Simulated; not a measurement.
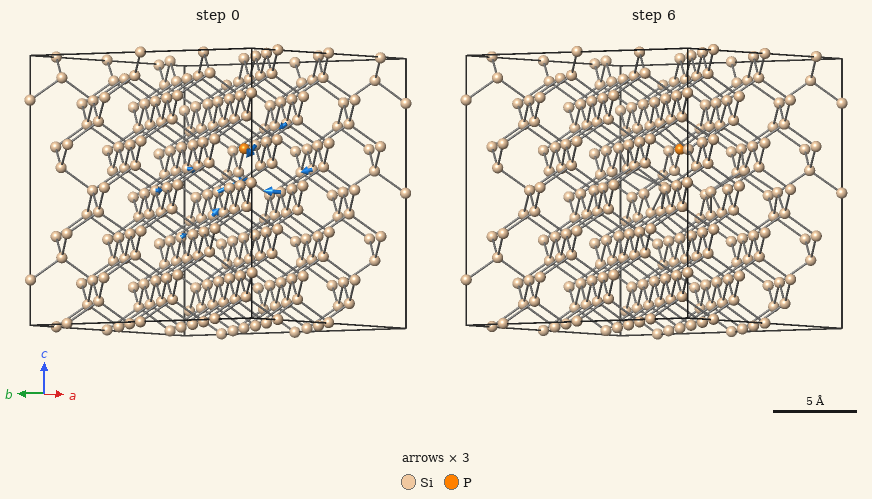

The structure of a defect cell of composition Si$_{214}$P before (left) and after (right) a relaxation, at one scale. The blue arrows give the displacements, magnified 3 times.

A ball-and-stick model of the cell of the calculation (origin shifted), seen from a free direction.

These are results of DFT, PBEsol, PAW, plane waves, not measurements. Set-up: plane-wave cutoff 420 eV; k-point mesh 1 × 1 × 1; mesh shifted by (0.25, 0.25, 0.25); collinear spin; atoms relaxed in a fixed cell; force threshold 0.03 eV/Å; at most 80 steps.

Question: Summarise the run.

Answer: Over 6 geometry steps the energy falls by 1.975 eV per cell of the calculation. Largest force component: 1.1 eV/Å at the start, 0.027 eV/Å at the end. The atom that moves furthest is a Si atom (0.66 Å along [1 −2 1]). Largest moves by element: Si 0.66 Å, P 0.09 Å. The cell stays as it was. Near-neighbour distances that change, for instance: Si–Si 3.846 → 2.912 Å, Si–Si 3.870 → 2.988 Å, Si–Si 2.348 → 2.483 Å, Si–Si 2.336 → 2.470 Å. Bond angles that change, for instance: Si–Si–Si 109.3° → 93.2°, Si–Si–Si 108.9° → 122.4°, Si–Si–Si 108.0° → 121.4°. The program noted that the starting moments weren't kept. Cost: 73 s on 1 × NVIDIA GB300 Max-Q with 8 threads of Arm Neoverse-V2, peak memory 3.3 GiB.
